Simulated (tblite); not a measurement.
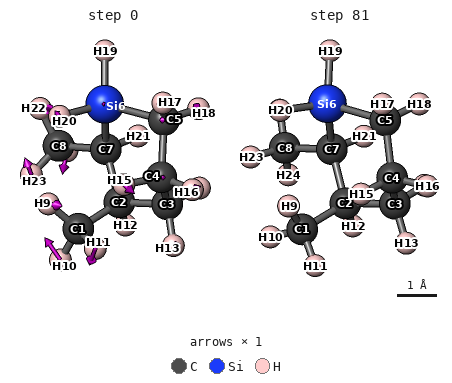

The structure of C7H16Si before (left) and after (right) a relaxation, at one scale. The purple arrows give the displacements, at their true length.

Style: ball-and-stick. Shown from a free direction.

Theory: tblite, GFN2-xTB geometry optimisation, gas phase. 

Question: Describe what moved and what it gained.

Answer: The energy falls by 0.611 eV in 81 geometry steps. The atom that moves furthest after the best rigid fit is an H atom (0.75 Å). By element the largest moves are H 0.75 Å, C 0.16 Å, Si 0.09 Å. Near-neighbour distances that change, for instance: C–C 1.494 → 1.527 Å, C–H 1.127 → 1.094 Å, C–C 1.506 → 1.536 Å, C–Si 1.877 → 1.905 Å. Bond angles that change, for instance: C–C–Si 103.9° → 111.2°, H–C–H 112.2° → 106.4°, C–Si–H 107.3° → 112.3°. Among other motions, torsion angles change about C–C by about 40°, C–C by about 35°.
